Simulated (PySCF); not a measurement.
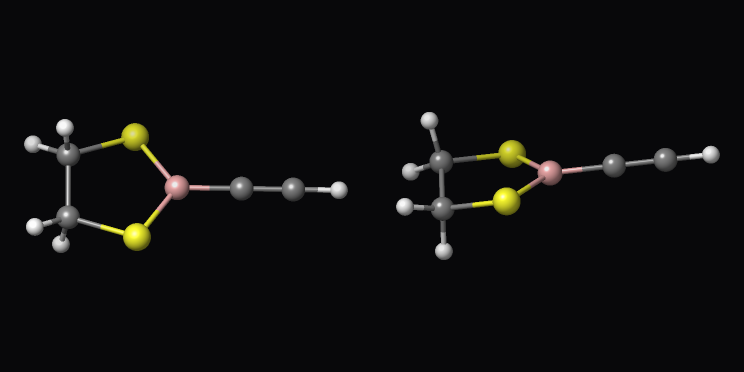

Both panels show the same species. Colours: carbon grey, boron pink, sulfur yellow, hydrogen white.

Computed geometry: PBE0-D3(BJ)/def2-SVP optimisation. No frequency run is at hand to confirm it as a minimum.

**Give the formula.**

C4H5BS2, 12 atoms: 4 carbon, 5 hydrogen, 1 boron and 2 sulfur.

**Give the symmetry (Schoenflies symbol).**

C2.

**Give a SMILES string for it.**

C#CB1SCCS1

Cost: the PBE0-D3(BJ)/def2-SVP geometry optimisation behind this (12 atoms in its input) took 24 s of wall time on one thread (processor not recorded).
